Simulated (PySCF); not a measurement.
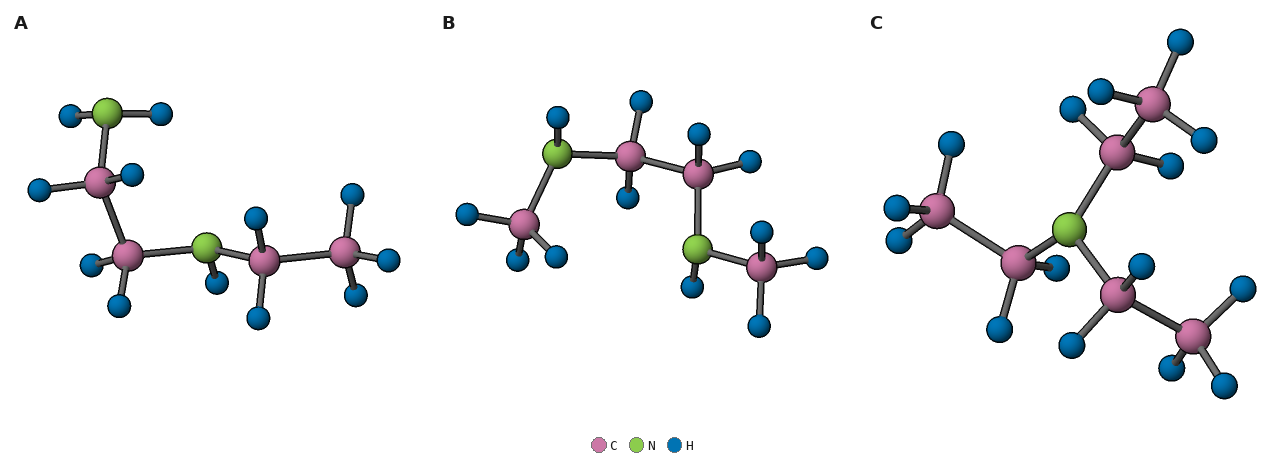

Figure drawn from computed geometries.

```xyz
22
charge 0, multiplicity 1
C    -1.7082   -1.6124    0.0963
C    -0.8051   -0.7625    0.9885
N     0.0220    0.2248    0.3232
C    -0.7192    1.3332   -0.2445
C     0.0700    2.6327   -0.2698
C     1.0238   -0.3103   -0.5744
C     2.0299   -1.2233    0.1037
H    -2.4092   -0.9906   -0.4826
H    -1.1286   -2.2159   -0.6195
H    -2.3060   -2.3085    0.7048
H    -0.1520   -1.4242    1.5807
H    -1.4239   -0.2264    1.7277
H    -1.0936    1.1089   -1.2694
H    -1.6185    1.4833    0.3750
H    -0.5484    3.4543   -0.6630
H     0.4033    2.8965    0.7449
H     0.9633    2.5636   -0.9090
H     1.5693    0.5434   -1.0055
H     0.5693   -0.8388   -1.4448
H     2.8396   -1.4848   -0.5939
H     1.5781   -2.1669    0.4456
H     2.4715   -0.7221    0.9786
```

Which picture belongs to the input above?

Answer. C. The file holds C6H15N, `CCN(CC)CC`.

Cost: 3 timed runs behind this (inputs of 18 to 22 atoms) took 29 to 44 s of wall time each, on one thread (processor not recorded).
